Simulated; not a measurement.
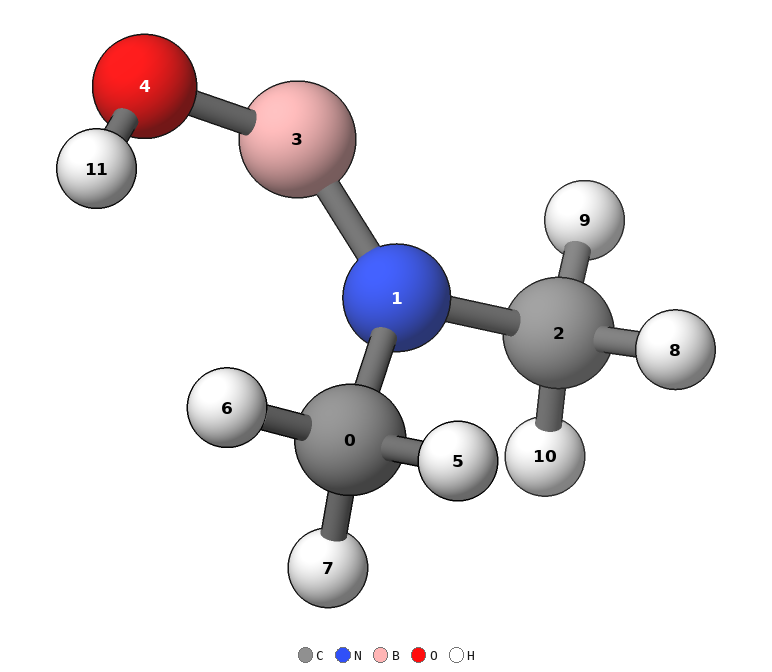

The structure as it stands in the input. Atoms are numbered from 0, in the order of the input.

Input file:

```yaml
crystal:
  periodic: [false, false, false]
  atoms:
    - {symbol: C, position_ang: [-1.062770, -0.172614, 0.396605]}
    - {symbol: N, position_ang: [0.273742, 0.048500, -0.104526]}
    - {symbol: C, position_ang: [1.240803, -0.910354, 0.372705]}
    - {symbol: B, position_ang: [0.632477, 1.083612, -0.970678]}
    - {symbol: O, position_ang: [-0.144216, 2.054707, -1.503729]}
    - {symbol: H, position_ang: [-1.089662, -0.114646, 1.491134]}
    - {symbol: H, position_ang: [-1.759262, 0.573309, 0.008592]}
    - {symbol: H, position_ang: [-1.436802, -1.160508, 0.102988]}
    - {symbol: H, position_ang: [1.314376, -0.886673, 1.466976]}
    - {symbol: H, position_ang: [2.219340, -0.678565, -0.046682]}
    - {symbol: H, position_ang: [0.965682, -1.930208, 0.076727]}
    - {symbol: H, position_ang: [-1.076809, 2.038241, -1.256111]}
basis:
  gaussian: {orbitals: def2-SVP}
magnetization: {spin_polarized: true, initial_magnetization: 1}
hamiltonian: {xc: {name: PBE}, dispersion: d4}
md: {timestep: 0.5 fs, n_steps: 20, ensemble: nve, temperature: 700, initial_velocities: maxwell_boltzmann, seed: 665}
```

It was started with:

```sh
dft run in.yaml --threads 2 --pin off --events-out ev --progress --plain --max-ram 32768MiB --backend cpu
```

Result (its end):

```
mean field -6388.20962877 eV, -234.7623737732 hartree, gradient 2.3e-5 eV, S^2 0.753110; 1 other end points of the search recorded, 0 dependent functions left out
the calculation of the forces begins
reference -6388.20966420 eV, -234.7623750753 hartree; 20, 19 occupied and 85, 86 virtual orbitals, 1191 factors
md step    20: t =    10.00 fs  T =   365.9 K  F+E_penalty+E_count = -6388.42380670 eV  E_kin = 0.472944 eV  conserved = -6387.95086269 eV  (32 SCF iters, 3 dispersion substeps)
Total energy: -6388.42384213 eV, -234.7702459691 hartree
Atom 0 at    -1.104860    -0.136032     0.378339 Å, force     0.012639    -1.287023     0.481057 eV/Å
Atom 1 at     0.250373     0.032936    -0.148894 Å, force     0.509650    -0.908945     0.340340 eV/Å
Atom 2 at     1.293945    -0.912885     0.388084 Å, force    -3.112631     3.147796     1.756338 eV/Å
Atom 3 at     0.642308     1.054479    -1.028015 Å, force     0.388166    -0.455832    -0.036150 eV/Å
Atom 4 at    -0.144790     2.046498    -1.471964 Å, force     0.339373     0.660702    -0.667506 eV/Å
Atom 5 at    -1.060109    -0.171293     1.492024 Å, force    -0.093652     0.184912     0.043954 eV/Å
Atom 6 at    -1.902851     0.601822     0.108862 Å, force     0.690568     0.075989    -0.273104 eV/Å
Atom 7 at    -1.522776    -1.153258     0.102852 Å, force     0.160357     0.504897    -0.052285 eV/Å
Atom 8 at     1.276604    -0.843051     1.491449 Å, force    -0.035115     0.107541     0.403011 eV/Å
Atom 9 at     2.219394    -0.546239     0.114380 Å, force     2.611364     0.721320    -1.139399 eV/Å
Atom 10 at     1.147833    -1.917300     0.208478 Å, force    -0.554685    -2.954559    -1.200898 eV/Å
Atom 11 at    -0.924509     2.123520    -0.912772 Å, force    -0.916034     0.203202     0.344644 eV/Å
Dipole moment:    -0.358214    -0.284446     0.473301 e Å
```

Self-consistency was reached.

Time and hardware: the run behind this (12 atoms in its input) took 44 s (wall time) on 2 threads of AMD EPYC 7R13. The host was shared with other jobs. The program was a development build.
